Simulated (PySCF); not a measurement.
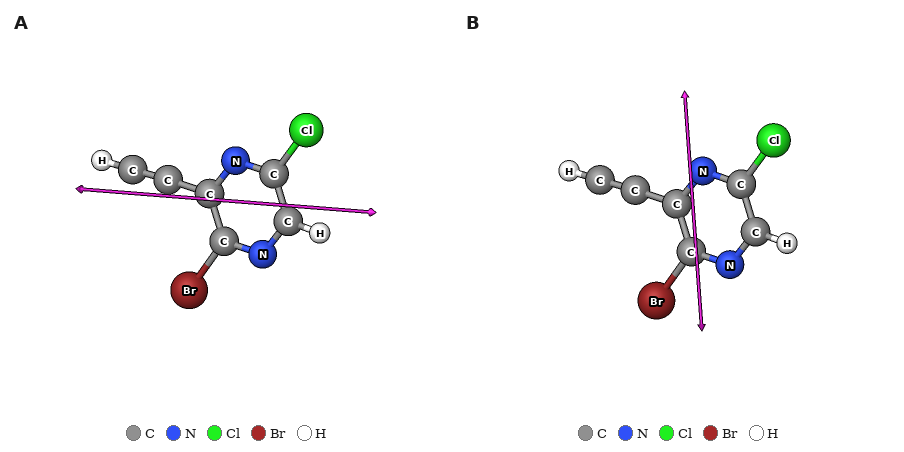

The double arrows show the directions of two transition dipoles from the ground state (lengths mean nothing). Computed geometry: GFN2-xTB optimisation. No frequency run is at hand to confirm it as a minimum. Properties computed with TDDFT ωB97X-D/def2-SVPD, vertical, gas phase, core orbitals frozen in the response (PySCF 2.14.0).

Question. One belongs to singlet state 2 and one to singlet state 5. Which is which?

Answer. A: state 2, 4.52 eV (274 nm), oscillator strength 0.18, mainly HOMO → LUMO (weight 0.90).
B: state 5, 5.23 eV (237 nm), oscillator strength 0.22, mainly HOMO → LUMO+1 (weight 0.81).

The geometry is semi-empirical. Around Br such bond lengths and angles can be off by a tenth of an ångström or more and by several degrees, and values that hang on the shape move with them.

Time and hardware: the TDDFT wB97X-D/def2-SVPD run behind this (12 atoms in its input) needed 2.2 min of wall time on one thread of Arm Neoverse N1, with a peak memory of 1.2 GiB. The host was shared with other jobs.
